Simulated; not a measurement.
The calculation's input:

```
crystal:
  periodic: [false, false, false]
  atoms:
    - symbol: C
      position_ang: [-0.073666, -0.249170, 0.037491]
    - symbol: Au
      position_ang: [-2.895829, -1.150159, 1.175805]
    - symbol: In
      position_ang: [-2.213862, 1.633104, 1.904562]
    - symbol: O
      position_ang: [-1.201929, 0.113422, 0.775235]
    - symbol: H
      position_ang: [-4.195942, -1.927276, 1.558645]
    - symbol: H
      position_ang: [-0.338093, -0.528039, -0.998975]
    - symbol: H
      position_ang: [0.647149, 0.586544, -0.016472]
    - symbol: H
      position_ang: [0.449188, -1.110845, 0.491464]
basis:
  gaussian: {orbitals: def2-TZVPD}
hamiltonian: {xc: pbe0}
output: {forces: true, orbitals: {seedname: orbitals}}
```

Run with:

```sh
dft run input.yaml --threads 2 --pin off --max-ram 4350MiB --events-out events.jsonl --progress --plain --runs-dir runs
```

Geometry: PBE0-D3(BJ)/def2-SVP; core potentials replace the inner electrons of Au and In.

The calculation used isolated molecule in a Gaussian basis; Kohn-Sham density functional theory, functional PBE0.

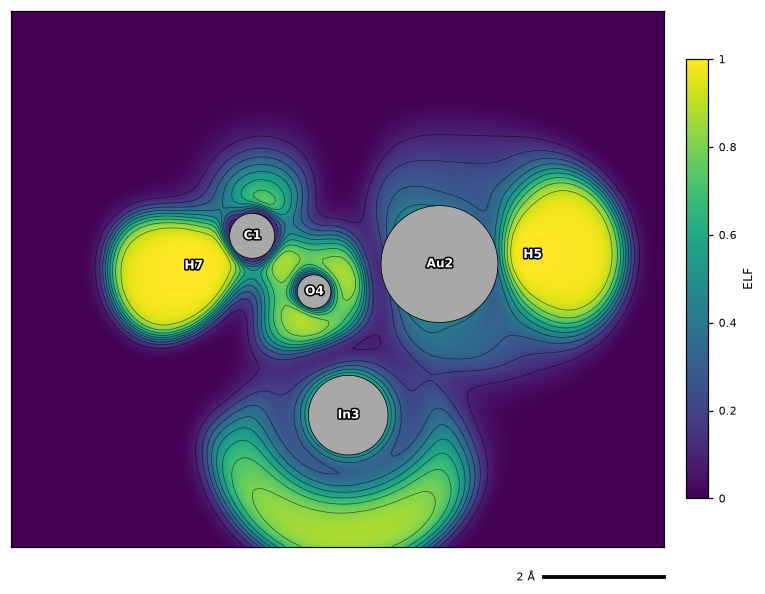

CH$_{4}$AuInO. Electron localisation function on the plane of atoms C1, O4 and In3. Grey discs cover the atomic cores.

Interpret the plot.

- The plane passes through C, Au, In, O and H nuclei.
- C–O (1.40 Å): the ELF peaks at about 0.85 between the atoms: a polar covalent bond.
- In–O (2.15 Å): the ELF peaks at about 0.85 in the valence shell of O, 0.6 Å from its nucleus, and drops to about 0.10 between the two atoms.
- Au–O (2.15 Å): the ELF peaks at about 0.85 in the valence shell of O, 0.6 Å from its nucleus, and drops to about 0.10 between the two atoms.
- C–H (1.10 Å): the ELF climbs to about 1 towards the hydrogen, as it does in any bond to H; a covalent bond by its length.
- Au–H (1.56 Å): the ELF climbs to about 1 towards the hydrogen.

Timing: the run behind this (8 atoms in its input) took 9 s of wall time on 2 threads of Intel Xeon at 2.7 GHz. The host was shared, and the program was a development build.
